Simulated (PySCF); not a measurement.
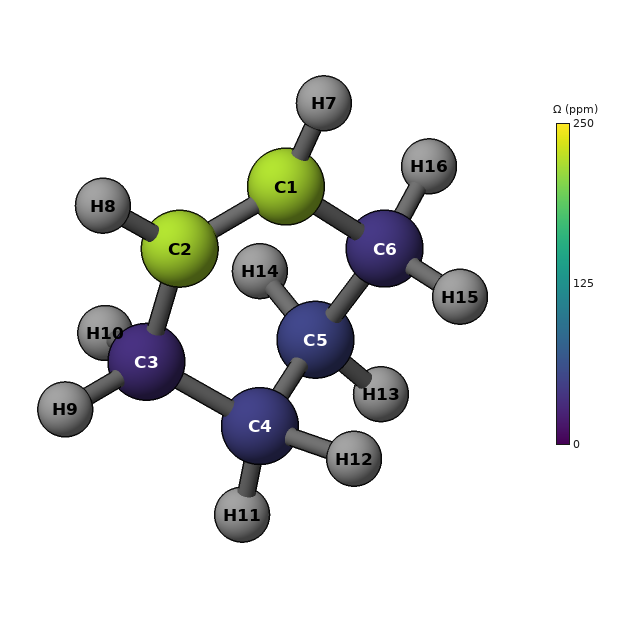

The C atoms are coloured by the span of their shielding tensor. Geometry: a distorted geometry made from a computed GFN2-xTB structure, not a minimum. Method: GIAO PBE0/pcSseg-1 NMR shielding, non-relativistic, gas phase (PySCF 2.14.0). Principal shieldings σ11 ≤ σ22 ≤ σ33, span Ω = σ33 − σ11, skew κ = 3(σiso − σ22)/Ω.

Give the shielding tensors of the C atoms.

| atom | σ11 | σ22 | σ33 | σiso | Ω | κ |
| --- | --- | --- | --- | --- | --- | --- |
| C1 | −67.1 | 49.0 | 152.1 | 44.7 | 219.2 | −0.06 |
| C2 | −72.0 | 53.8 | 147.1 | 43.0 | 219.0 | −0.15 |
| C3 | 118.5 | 135.9 | 153.4 | 135.9 | 34.9 | 0.01 |
| C4 | 114.2 | 146.4 | 162.3 | 141.0 | 48.2 | −0.34 |
| C5 | 111.1 | 149.6 | 163.1 | 141.2 | 51.9 | −0.48 |
| C6 | 116.0 | 144.0 | 156.9 | 139.0 | 41.0 | −0.37 |

Shieldings and span in ppm.

Time and hardware: the PBE0/pcSseg-1 NMR shielding run behind this (16 atoms in its input) needed 15 s of wall time on one thread (processor not recorded).
